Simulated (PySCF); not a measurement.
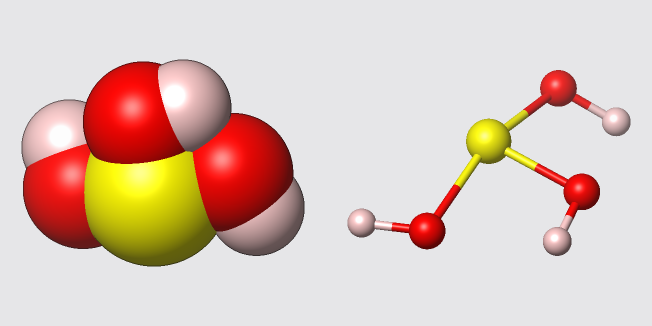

Two views of one molecule. Colours: sulfur yellow, oxygen red, hydrogen pink.

The species is neutral and a spin doublet.

Give the formula.

H3O3S, 7 atoms: 3 hydrogen, 3 oxygen and 1 sulfur.

What is the point group of this geometry?

C1.

How many bonds of each kind are drawn?

3 O–S, 3 O–H.

Describe its rings.

It has no ring.

More results for the same structure follow; atom numbers are the same in all pictures, views and colours differ. Computed geometry: B3LYP/def2-SVP optimisation.

Electronic properties

Properties computed with UKS-based B3LYP, S def2-SVP, O def2-SVP, H def2-SVP; non-relativistic; density fitting (PySCF 2.14.0).

Give the ideal-gas entropy at 298 K (rigid rotor, harmonic) at this level.

314.5 J/(mol K).

What is the harmonic zero-point energy?

109.9 kJ/mol.

What is the mean static polarisability?

32.7 bohr³.

Estimate the dipole moment.

1.14 D.

Charges

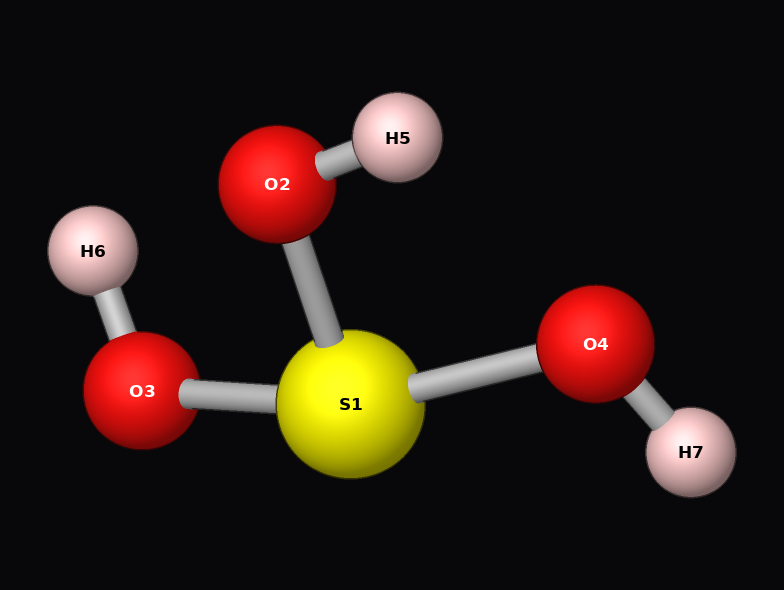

The questions are on atomic polar tensor charges. Method: UKS-based B3LYP, S def2-SVP, O def2-SVP, H def2-SVP; non-relativistic; density fitting (PySCF 2.14.0).

Which atom carries the highest charge (most positive or least negative)?

S1 (1.27 e).

And the lowest?

O4 (−0.78 e).

Give the atomic polar tensor charges atom by atom.

| atom | value (e) |
| --- | --- |
| S1 | 1.27 |
| O2 | −0.61 |
| O3 | −0.75 |
| O4 | −0.78 |
| H5 | 0.32 |
| H6 | 0.28 |
| H7 | 0.27 |

Spin distribution

The questions are on Mulliken spin populations. Method: UKS-based B3LYP, S def2-SVP, O def2-SVP, H def2-SVP; non-relativistic; density fitting (PySCF 2.14.0).

Which atom carries the largest spin population?

S1 (0.58 e).

Which atom has the lowest spin population?

H6 (−0.01 e).

Give the Mulliken spin populations atom by atom.

| atom | value (e) |
| --- | --- |
| S1 | 0.58 |
| O2 | 0.07 |
| O3 | 0.19 |
| O4 | 0.17 |
| H5 | 0.00 |
| H6 | −0.01 |
| H7 | 0.00 |

Mulliken values depend strongly on the basis set.

The PySCF run behind this (7 atoms in its input) needed 4.4 min on 2 threads of Arm Neoverse N1. The host was shared with other jobs.
